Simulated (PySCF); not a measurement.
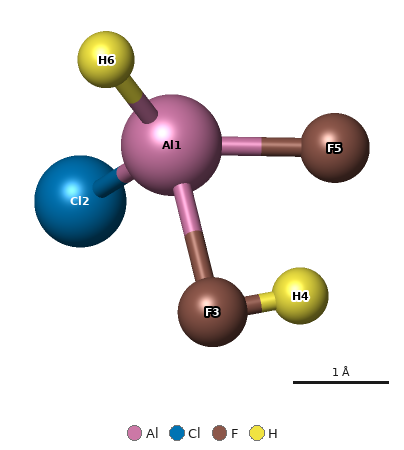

The structure (ball-and-stick view, seen at a tilt; atoms are numbered from 1 in the order of the input). Sticks mark near contacts.

Frequency calculation of AlH2ClF2

- system: AlH2ClF2
- method: PBE0-D3(BJ)/def2-SVPD harmonic vibrations by differences of gradients, gas phase (PySCF 2.14.0)

The geometry comes from this level: PBE0-D3(BJ)/def2-SVPD.

### What the program printed
```
coarse grid: 6664 points
cycle   1  E = -902.6924068917  dE =  5.611e-02  |g| = 6.347e-01  |ddm| = 2.427e+00
cycle   2  E = -902.6179887636  dE =  7.442e-02  |g| = 9.444e-01  |ddm| = 1.197e+00
cycle   3  E = -902.7660877812  dE = -1.481e-01  |g| = 9.228e-02  |ddm| = 6.542e-01
cycle   4  E = -902.7675500306  dE = -1.462e-03  |g| = 3.277e-02  |ddm| = 1.081e-01
cycle   5  E = -902.7677304587  dE = -1.804e-04  |g| = 6.952e-03  |ddm| = 2.555e-02
cycle   6  E = -902.7677384419  dE = -7.983e-06  |g| = 2.026e-03  |ddm| = 8.024e-03
final grid: 57592 points
cycle   7  E = -902.8685582104  dE = -2.707e-05  |g| = 3.728e-03  |ddm| = 1.929e-02
cycle   8  E = -902.8685562375  dE =  1.973e-06  |g| = 5.275e-03  |ddm| = 5.828e-03
cycle   9  E = -902.8685607093  dE = -4.472e-06  |g| = 3.259e-04  |ddm| = 3.300e-03
cycle  10  E = -902.8685607242  dE = -1.485e-08  |g| = 1.942e-04  |ddm| = 3.636e-04
cycle  11  E = -902.8685607305  dE = -6.308e-09  |g| = 4.415e-05  |ddm| = 1.449e-04
cycle  12  E = -902.8685607308  dE = -3.708e-10  |g| = 8.809e-06  |ddm| = 4.723e-05
```

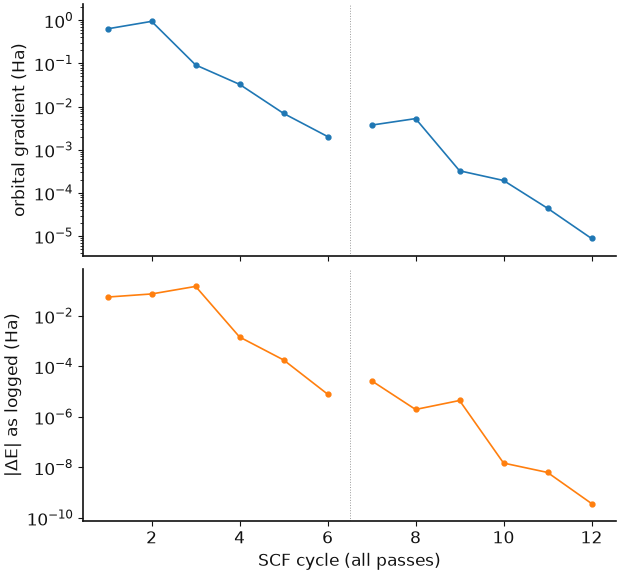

Convergence of the self-consistent field: orbital gradient and size of the energy change against the SCF cycle. The dotted line marks the change from a coarse to the final integration grid. The first 6 cycles use a coarse grid, the final grid takes over at cycle 7, and the field converges after 12 cycles in all.

```
converged SCF energy = -902.8685607308

mode    cm-1     km/mol
  1     119.8      1.73
  2     187.0      9.84
  3     206.5     64.73
  4     301.0     64.74
  5     505.2     21.23
  6     546.9    133.73
  7     578.2     72.65
  8     650.8    296.94
  9     700.6    217.77
 10     833.8    222.75
 11    2037.6    105.04
 12    3627.6    306.33
```

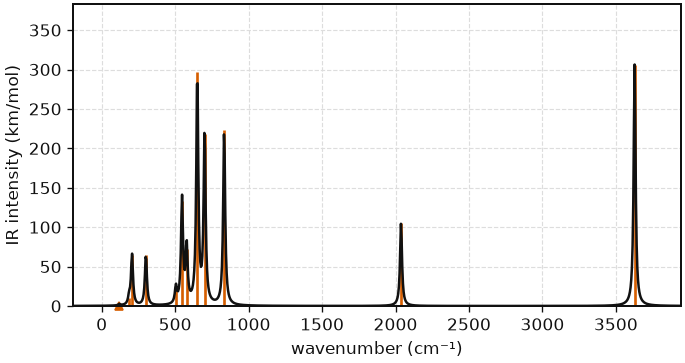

Harmonic infrared spectrum, unscaled: sticks (degenerate modes added up, dark ones marked on the axis) with a Lorentzian envelope of 16 cm⁻¹ full width, scaled to the tallest stick. 12 modes from 120 to 3628 cm⁻¹, none imaginary. The strongest line is at 3628 cm⁻¹ (306 km/mol). All modes, in cm⁻¹ (km/mol): 120 (1.7), 187 (9.8), 206 (65), 301 (65), 505 (21), 547 (134), 578 (73), 651 (297), 701 (218), 834 (223), 2038 (105), 3628 (306).

This output came from the following input.

### Input file
```
{"job": {"kind": "irdft", "xc": "PBE0", "basis": "def2-SVPD", "disp": "d3bj", "grid": 2}, "charge": 0, "multiplicity": 1, "parts": [{"atoms": "0-1", "charge": 0, "multiplicity": 1}, {"atoms": "2-3", "charge": 0, "multiplicity": 1}, {"atoms": "4-5", "charge": 0, "multiplicity": 1}]}
Al    -0.216580     0.759887     1.797875
Cl     0.105460     0.655465    -0.284171
F      1.360317    -0.261299     2.602983
H      1.683099     0.564557     2.944539
F      0.648864     2.009437     2.599030
H     -1.492096     0.176927     2.485911
```

The first line tells a small driver script what to run in PySCF; the rest is the geometry in Å.

Run as:
```bash
OMP_NUM_THREADS=1 python <driver script> task.json out
```

### Summary

| quantity | value |
| --- | --- |
| outcome | converged |
| total energy | −902.868561 hartree |
| hardware | 1 CPU thread, shared host |
| wall time | 3.6 min |
| peak memory | 0.54 GiB |

Hardware used: one thread of Arm Neoverse N1. The machine was shared with other jobs.
